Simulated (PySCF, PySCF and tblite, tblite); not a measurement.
# C₅H₁₀OS: a path driven as ring inversion, and NMR exchange

How fast is ring inversion in C₅H₁₀OS (`C1COCCSC1`), and when do the exchanging lines merge?

Programs: PySCF 2.14.0 with density-fitted response routines of our own, and tblite 0.8.0. All values are computed, except where a source is named. Atoms count from 0 throughout.

### Step 1. The starting structure

17 atoms, charge 0, multiplicity 1; geometry from: force field or distance geometry start.

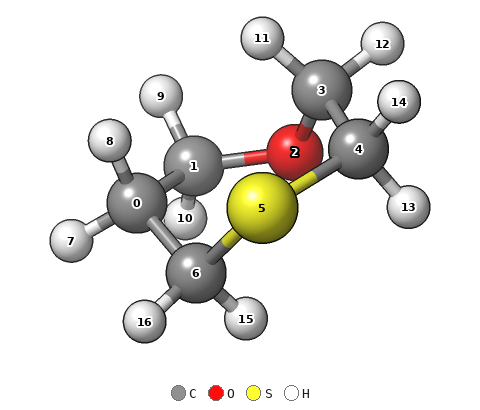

The starting geometry (carbon grey, oxygen red, sulfur yellow, hydrogen white), atoms numbered.

### Step 2. GFN2-xTB relaxation, start minimum

What the job is given:

```
{"job": {"xc": "GFN2-xTB", "basis": "xTB", "kind": "relax"}, "charge": 0, "multiplicity": 1}
C      1.482400    -0.299300     0.048500
C      0.558900    -1.334000    -0.605500
O     -0.775000    -0.937500    -0.781400
C     -1.449000    -0.502200     0.394300
C     -1.573900     1.008300     0.422400
S     -0.043800     1.883900     0.873200
C      1.134300     1.147400    -0.313700
H      2.506900    -0.510200    -0.266800
H      1.483400    -0.436900     1.139400
H      0.582200    -2.274000    -0.018300
H      0.949700    -1.578800    -1.593900
H     -0.987400    -0.914700     1.313000
H     -2.463300    -0.930000     0.360700
H     -1.882000     1.379400    -0.569400
H     -2.336400     1.313900     1.146900
H      0.758600     1.247600    -1.322100
H      2.047400     1.749200    -0.237100
```

Started as:

```sh
$ OMP_NUM_THREADS=1 python ens_run.py task.json out
```

One launch serves the whole session.

What it wrote:

```text
step      E/eV     max force
  0    -628.77111    0.650
  1    -628.79179    0.296
  2    -628.80129    0.253
  3    -628.81484    0.246
  4    -628.82102    0.166
  5    -628.82349    0.083
  6    -628.82452    0.069
  7    -628.82536    0.062
  8    -628.82592    0.055
  9    -628.82625    0.036
 10    -628.82645    0.032
 11    -628.82665    0.033
 12    -628.82691    0.043
 13    -628.82724    0.046
 14    -628.82756    0.034
 15    -628.82782    0.035
 16    -628.82802    0.033
 17    -628.82820    0.037
 18    -628.82836    0.036
 19    -628.82849    0.028
 20    -628.82861    0.027
 21    -628.82871    0.031
 22    -628.82881    0.032
 23    -628.82888    0.022
 24    -628.82892    0.015
 25    -628.82895    0.013
 26    -628.82897    0.013
 27    -628.82900    0.011
 28    -628.82902    0.015
 29    -628.82904    0.014
 30    -628.82905    0.010
 31    -628.82906    0.008
 32    -628.82907    0.007
 33    -628.82907    0.006
 34    -628.82908    0.005
 35    -628.82908    0.004
 36    -628.82909    0.005
 37    -628.82909    0.005
 38    -628.82909    0.004
 39    -628.82909    0.004
 40    -628.82909    0.004
 41    -628.82910    0.003
 42    -628.82910    0.003
```

It took 0.24 s on 1 thread of Arm Neoverse V1, shared host.

Gain 0.058 eV; displacement 0.04 Å root mean square.

### Step 3. Relaxed scan, ring torsion 1 driven

What the job is given:

```
{"job": {"xc": "GFN2-xTB", "basis": "xTB", "coordinate": [["t", [0, 1, 2, 3], 1.0]], "kind": "drive"}, "charge": 0, "multiplicity": 1}
C      1.493586    -0.308314     0.064381
C      0.572546    -1.344945    -0.600799
O     -0.767667    -0.948186    -0.770135
C     -1.448148    -0.504665     0.382934
C     -1.565530     1.017739     0.414994
S     -0.028319     1.863648     0.896414
C      1.133868     1.127346    -0.302267
H      2.517603    -0.525772    -0.245627
H      1.454149    -0.408456     1.151173
H      0.620051    -2.284156    -0.027813
H      0.912322    -1.544924    -1.620467
H     -0.974238    -0.875920     1.297983
H     -2.460948    -0.922643     0.323050
H     -1.855711     1.380260    -0.571779
H     -2.304733     1.328463     1.151334
H      0.683387     1.191106    -1.292157
H      2.010783     1.771450    -0.261131
```

What it wrote:

```text
point  coordinate     E/eV
  0    -40.900     -628.81450
  1    -27.500     -628.78366
  2    -13.800     -628.75467
  3     -0.100     -628.74080
  4     13.600     -628.74396
  5     27.300     -628.75844
  6     40.700     -628.76653
  7     54.000     -628.75391
```

It took 1.6 s on 1 thread of Arm Neoverse V1, shared host.

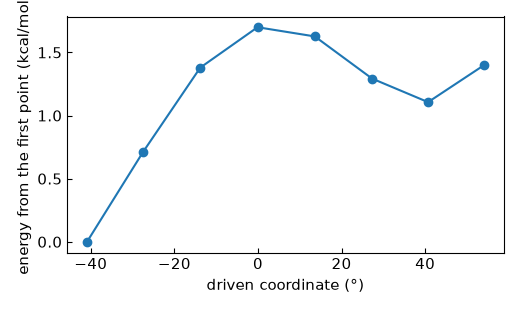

Energy along the scan.

### Step 4. Relaxed scan, ring torsion 3 driven

What the job is given:

```
{"job": {"xc": "GFN2-xTB", "basis": "xTB", "coordinate": [["t", [2, 3, 4, 5], 1.0]], "kind": "drive"}, "charge": 0, "multiplicity": 1}
C      1.413677    -0.347969     0.075538
C      0.408712    -1.196755    -0.711981
O     -0.799158    -1.530355    -0.059074
C     -1.435689    -0.549199     0.726857
C     -1.510628     0.849588     0.118951
S     -0.148239     1.919716     0.682269
C      1.265212     1.148190    -0.170315
H      2.417760    -0.635667    -0.245095
H      1.332023    -0.567190     1.141021
H      0.849813    -2.171032    -0.940782
H      0.192079    -0.698149    -1.670575
H     -0.960977    -0.477146     1.717449
H     -2.446288    -0.944738     0.867839
H     -1.513978     0.818217    -0.969704
H     -2.411122     1.356845     0.461068
H      1.165875     1.357086    -1.237348
H      2.130972     1.686985     0.213766
```

What it wrote:

```text
point  coordinate     E/eV
  0    -82.600     -628.73789
  1    -68.600     -628.72931
  2    -55.200     -628.76567
  3    -42.200     -628.79424
  4    -29.400     -628.78883
  5    -16.300     -628.75743
  6     -2.900     -628.72426
  7     10.600     -628.70863
  8     24.000     -628.71383
  9     37.200     -628.72866
 10     50.500     -628.74458
 11     63.700     -628.76086
 12     77.100     -628.78448
```

Wall time 3.1 s (1 thread of Arm Neoverse V1, shared host).

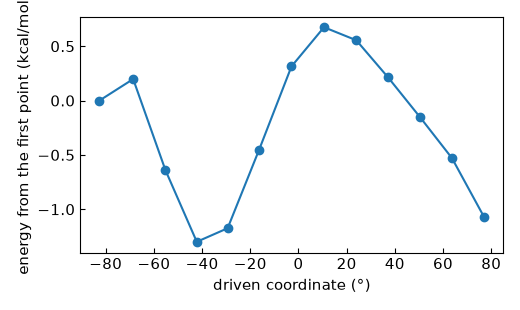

Energy along the scan.

### Step 5. Relaxed scan, ring torsion 6 driven

What the job is given:

```
{"job": {"xc": "GFN2-xTB", "basis": "xTB", "coordinate": [["t", [5, 6, 0, 1], 1.0]], "kind": "drive"}, "charge": 0, "multiplicity": 1}
C      1.421193    -0.255614     0.138112
C      0.489165    -1.429525    -0.190774
O     -0.780914    -1.385996     0.411853
C     -1.607234    -0.315703     0.025562
C     -1.317168     0.965958     0.803925
S     -0.141722     2.110868     0.005590
C      1.136563     0.994352    -0.681615
H      2.441539    -0.577983    -0.083689
H      1.368223    -0.034148     1.205112
H      0.930147    -2.356486     0.184521
H      0.384036    -1.509807    -1.284931
H     -2.622878    -0.646635     0.264460
H     -1.546063    -0.136754    -1.056637
H     -2.222496     1.561033     0.915086
H     -0.939427     0.710123     1.794626
H      0.838176     0.731736    -1.698546
H      2.021723     1.628112    -0.737172
```

What it wrote:

```text
point  coordinate     E/eV
  0     72.900     -628.80444
  1     59.100     -628.80779
  2     45.300     -628.81738
  3     31.800     -628.81206
  4     18.100     -628.79520
  5      4.200     -628.78450
  6     -9.700     -628.79124
  7    -23.500     -628.81069
  8    -37.100     -628.82557
  9    -50.500     -628.81783
 10    -64.200     -628.78576
 11    -78.600     -628.79306
 12    -92.100     -628.82729
```

Wall time 3.2 s (1 thread of Arm Neoverse V1, shared host).

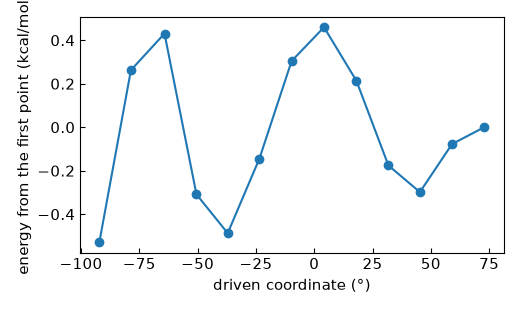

Energy along the scan.

### Step 6. Nudged elastic band, leg 1

What the job is given:

```
{"job": {"xc": "GFN2-xTB", "basis": "xTB", "kind": "neb"}, "charge": 0, "multiplicity": 1}
C      1.493586    -0.308314     0.064381
C      0.572546    -1.344945    -0.600799
O     -0.767667    -0.948186    -0.770135
C     -1.448148    -0.504665     0.382934
C     -1.565530     1.017739     0.414994
S     -0.028319     1.863648     0.896414
C      1.133868     1.127346    -0.302267
H      2.517603    -0.525772    -0.245627
H      1.454149    -0.408456     1.151173
H      0.620051    -2.284156    -0.027813
H      0.912322    -1.544924    -1.620467
H     -0.974238    -0.875920     1.297983
H     -2.460948    -0.922643     0.323050
H     -1.855711     1.380260    -0.571779
H     -2.304733     1.328463     1.151334
H      0.683387     1.191106    -1.292157
H      2.010783     1.771450    -0.261131
```

What it wrote:

```text
image   E - E0 / eV
  0       0.0000
  1       0.0152
  2       0.0516
  3       0.0837
  4       0.0893
  5       0.0730
  6       0.0610
```

Wall time 1.3 s (1 thread of Arm Neoverse V1, shared host).

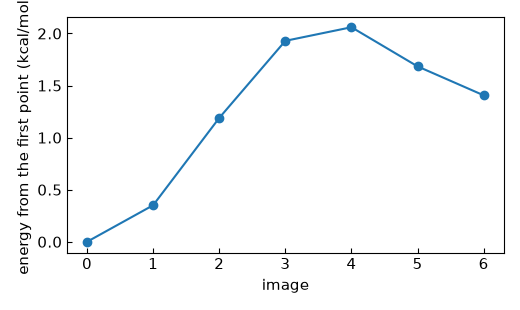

Energy along the band.

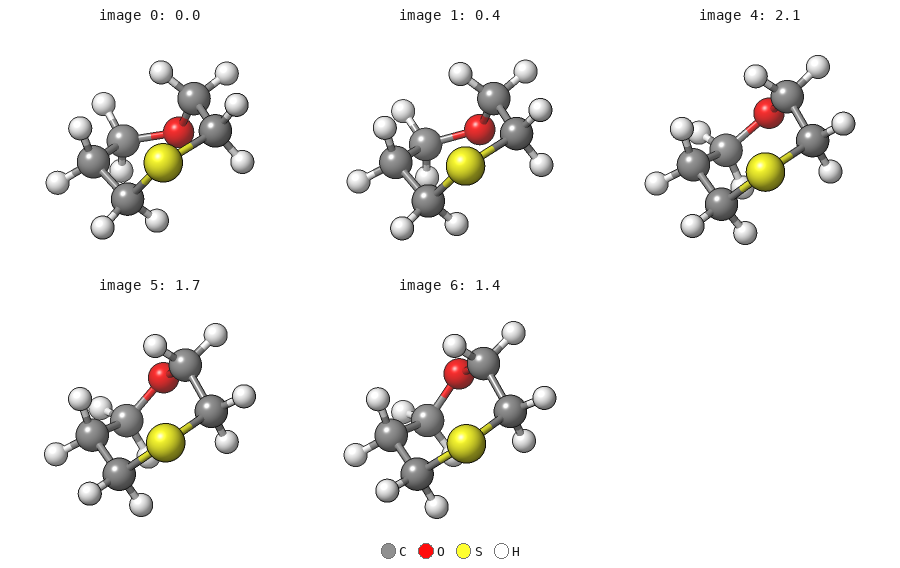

Images along the band, with energies in kcal/mol.

### Step 7. Saddle search, leg 1

What the job is given:

```
{"job": {"xc": "GFN2-xTB", "basis": "xTB", "kind": "saddle"}, "charge": 0, "multiplicity": 1}
C      1.405650    -0.338855     0.091447
C      0.486208    -1.262211    -0.705401
O     -0.874825    -1.395235    -0.317544
C     -1.434437    -0.536636     0.640335
C     -1.522420     0.933848     0.223974
S     -0.098730     1.920443     0.776759
C      1.208655     1.140732    -0.219385
H      2.427344    -0.613542    -0.183934
H      1.298102    -0.514103     1.162584
H      0.897532    -2.278144    -0.662179
H      0.501158    -0.942067    -1.758292
H     -0.924701    -0.615066     1.610850
H     -2.448354    -0.932134     0.761351
H     -1.611210     1.025800    -0.859058
H     -2.382320     1.406534     0.695862
H      0.964776     1.290997    -1.272413
H      2.107572     1.709639     0.015045
```

What it wrote:

```text
step      E/eV     max force
  0    -628.73977   0.0355
  1    -628.74008   0.0822
  2    -628.74037   0.0230
  3    -628.74029   0.0303
  4    -628.74032   0.0022
lowest wavenumbers (cm-1): -112.9 173.1 254.6 272.5 314.8 353.3
```

Wall time 1.9 s (1 thread of Arm Neoverse V1, shared host); peak memory 0.2 GiB.

Point group C1; 1 imaginary mode, 113i cm⁻¹, carried by O2, C1, H10, H9. Steps downhill from it reached both ends.

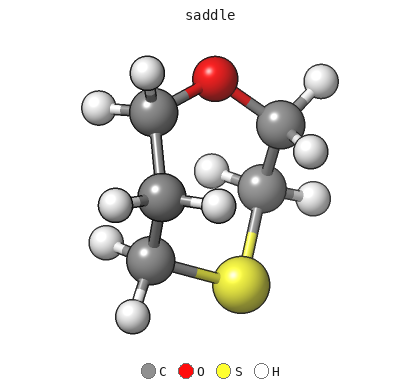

The saddle point.

### Step 8. Nudged elastic band, leg 2

What the job is given:

```
{"job": {"xc": "GFN2-xTB", "basis": "xTB", "kind": "neb"}, "charge": 0, "multiplicity": 1}
C      1.414596    -0.346306     0.073793
C      0.409812    -1.196559    -0.712310
O     -0.798287    -1.529067    -0.059249
C     -1.433634    -0.547422     0.726696
C     -1.511287     0.850496     0.117318
S     -0.148777     1.921818     0.677847
C      1.264808     1.149442    -0.173535
H      2.418686    -0.633514    -0.247268
H      1.334154    -0.564319     1.139537
H      0.850969    -2.171273    -0.939329
H      0.193286    -0.699276    -1.671618
H     -0.956695    -0.473155     1.715967
H     -2.443307    -0.943854     0.870847
H     -1.517313     0.818549    -0.971340
H     -2.411031     1.357522     0.461617
H      1.165737     1.356726    -1.240854
H      2.129773     1.689578     0.210388
```

What it wrote:

```text
image   E - E0 / eV
  0       0.0000
  1       0.0167
  2       0.0353
  3       0.0414
  4       0.0139
  5      -0.0162
  6      -0.0288
```

It took 1.4 s on 1 thread of Arm Neoverse V1, shared host; peak memory 0.2 GiB.

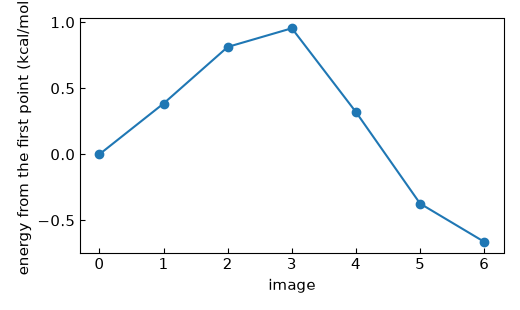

Energy along the band.

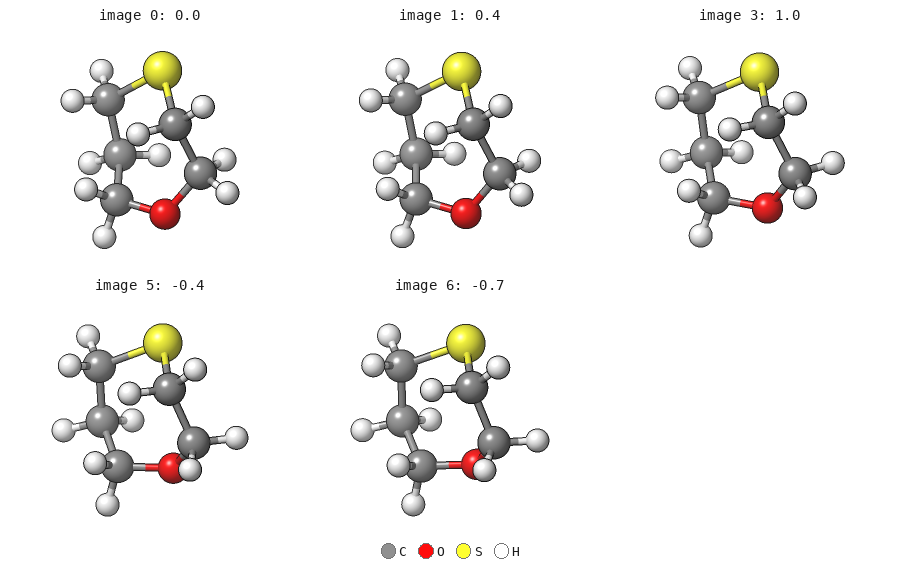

Images along the band, with energies in kcal/mol.

### Step 9. Saddle search, leg 2

What the job is given:

```
{"job": {"xc": "GFN2-xTB", "basis": "xTB", "kind": "saddle"}, "charge": 0, "multiplicity": 1}
C      1.544592    -0.322578    -0.030930
C      0.421490    -1.213664    -0.586100
O     -0.573714    -1.527761     0.355986
C     -1.562775    -0.572811     0.703820
C     -1.450727     0.845593     0.165518
S     -0.052747     1.798995     0.841906
C      1.297310     1.167424    -0.202716
H      2.478671    -0.574098    -0.537960
H      1.662431    -0.550731     1.030306
H      0.839941    -2.191670    -0.843720
H     -0.001256    -0.779207    -1.502355
H     -1.571558    -0.526085     1.799813
H     -2.532116    -0.975895     0.371696
H     -1.394067     0.881006    -0.921495
H     -2.339783     1.389122     0.486177
H      1.063157     1.414517    -1.240349
H      2.171151     1.737842     0.110402
```

What it wrote:

```text
step      E/eV     max force
  0    -628.72674   0.0282
  1    -628.72525   0.1178
  2    -628.72652   0.0298
  3    -628.72576   0.0472
  4    -628.72579   0.0094
  5    -628.72579   0.0017
lowest wavenumbers (cm-1): -113.5 198.4 232.1 270.8 316.1 361.8
```

It took 1.9 s on 1 thread of Arm Neoverse V1, shared host; peak memory 0.2 GiB.

Point group C1; 1 imaginary mode, 114i cm⁻¹, carried by O2, C3, H11, H12. Steps downhill from it reached both ends.

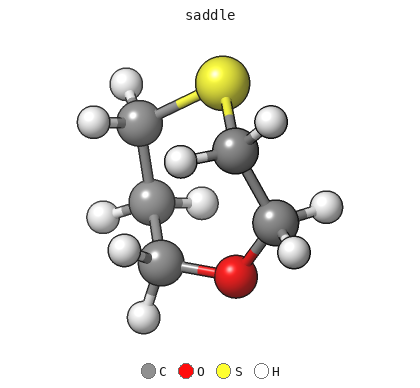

The saddle point.

[end of part 1 of 3]
